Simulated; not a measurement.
Single-point calculation of SiH₂F₂

System: SiH₂F₂, SMILES F[SiH2]F.
Method: MP2/def2-SVP, RHF.

The geometry comes from this level: PBE0-D4/def2-TZVP.

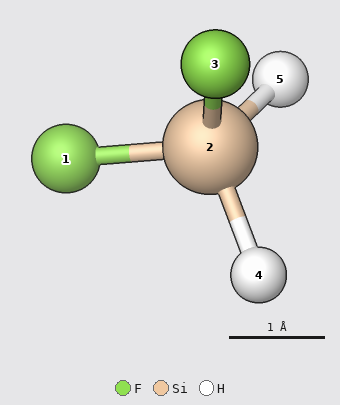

*The structure as given in the input (ball-and-stick view, seen at a tilt; atoms are numbered from 1 in the order of the input).*

Bond lengths as drawn: F–Si 1.59 Å and H–Si 1.47 Å.

## Results in brief

| quantity | value |
| --- | --- |
| outcome | converged |
| total energy | −489.306591 hartree |
| SCF energy | −488.837658 hartree |
| MP2 energy | −489.306591 hartree |
| correlation energy | −0.468933 hartree |
| basis functions | 56 |
| SCF solution under orbital rotations | stable |
| hardware | 1 thread of Arm Neoverse V1, 24 GiB of memory available, shared host |
| peak memory | 0.093 GiB |

## Input file
```yaml
crystal:
  periodic: [false, false, false]
  atoms:
    - {symbol: F, position_ang: [-1.079010, 0.538200, 0.980720]}
    - {symbol: Si, position_ang: [-0.005220, -0.000540, -0.054090]}
    - {symbol: F, position_ang: [1.247630, -0.520590, 0.766910]}
    - {symbol: H, position_ang: [-0.590470, -1.138740, -0.786300]}
    - {symbol: H, position_ang: [0.427070, 1.121680, -0.907250]}
basis:
  gaussian:
    orbitals: def2-SVP
correlation:
  method: mp2
  frozen_orbitals: {F: 1, H: 0, Si: 5}
```

Run as:
```bash
dft run in.yaml --threads 1 --pin off --max-ram 3480MiB --events-out events.jsonl --progress --plain --runs-dir runs
```

## The program's output
```
Functional definition: HF
  name "HF"
  exchange = exact_x
  correlation = 0
524 factors; integrals over basis functions are off by at most 1.1e-3 eV
mean field evaluation 1: about -13300.0435 eV, gradient 3.2e1 eV
mean field evaluation 2: about -13300.0449 eV, gradient 3.2e1 eV
mean field evaluation 4: about -13301.9410 eV, gradient 1.6e0 eV
mean field evaluation 8: about -13301.9503 eV, gradient 1.8e-4 eV
mean field -13301.95032064 eV, -488.8376578978 hartree, gradient 1.0e-6 eV, S^2 0.000000; 0 other end points of the search recorded, 0 dependent functions left out
7 core orbitals not correlated: weight in the atoms' cores, before any rotation towards them, 1.000 or more for the frozen orbitals, at most 0.000 for the correlated occupied ones
reference -13301.95032064 eV, -488.8376578978 hartree; 10, 10 occupied and 39, 39 virtual orbitals, 524 factors
second order -12.76031648 eV of doubles, -0.00000000 eV of singles
Total energy: -13314.71063712 eV, -489.3065908791 hartree
```

The run behind this (5 atoms in its input) took 0.3 s of wall time on one thread of Arm Neoverse V1. The machine was shared with other jobs. The program was a development build.
